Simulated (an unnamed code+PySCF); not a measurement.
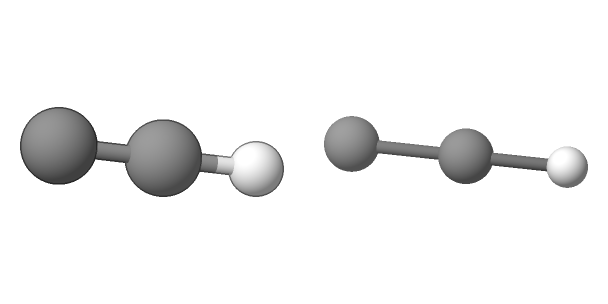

(Drawn from a calculation with the unnamed code+PySCF.)

The same structure drawn twice, from different directions. Colours: carbon grey, hydrogen white.

The species is neutral and a spin doublet. Geometry: a fixed input geometry, not necessarily a minimum.

Which formula does it have?

C2H, 3 atoms: 2 carbon and 1 hydrogen.

How many bonds of each kind are drawn?

1 C–C, 1 C–H. Sticks follow a distance rule.
